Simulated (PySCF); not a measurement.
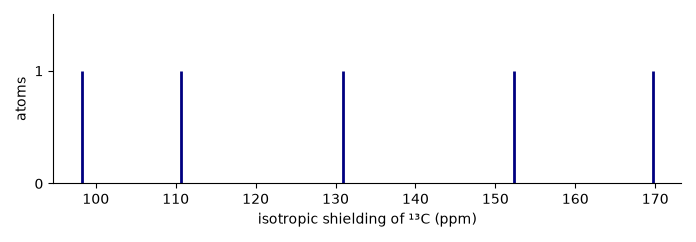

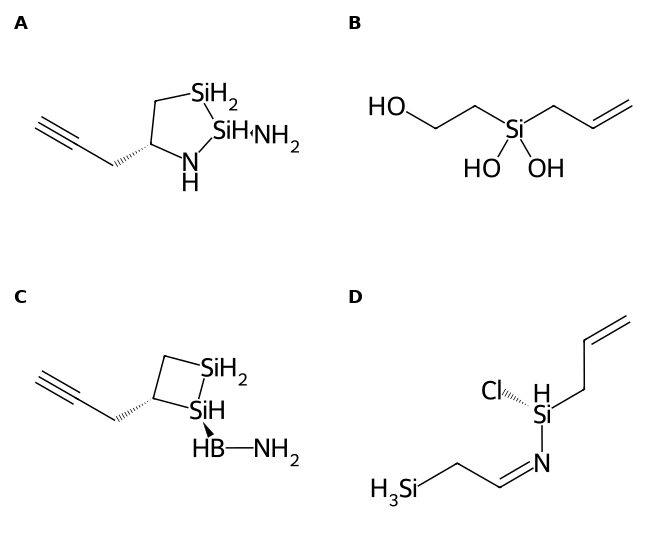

The sticks are computed shieldings of one of the molecules, for one fixed geometry (GFN2-xTB) with near-equal lines merged to their mean. Low shielding means a high chemical shift. Method: GIAO PBE0/pcSseg-1 NMR shielding, non-relativistic, gas phase (PySCF 2.14.0).

Which molecule gives this pattern?

A, `C#CC[C@@H]1C[SiH2][Si@@H](N)N1`. Its 5 C atoms give lines at 98.2, 110.6, 130.9, 152.4, 169.7 ppm.

The geometry is semi-empirical. Around B, Si such bond lengths and angles can be off by a tenth of an ångström or more and by several degrees, and values that hang on the shape move with them.

Time and hardware: 4 timed runs behind this (PBE0/pcSseg-1 NMR shielding; inputs of 21 atoms) took 78 s to 2.6 min of wall time each, on one thread of AMD EPYC or Intel Xeon at 2.5 GHz. The hosts were shared with other jobs.
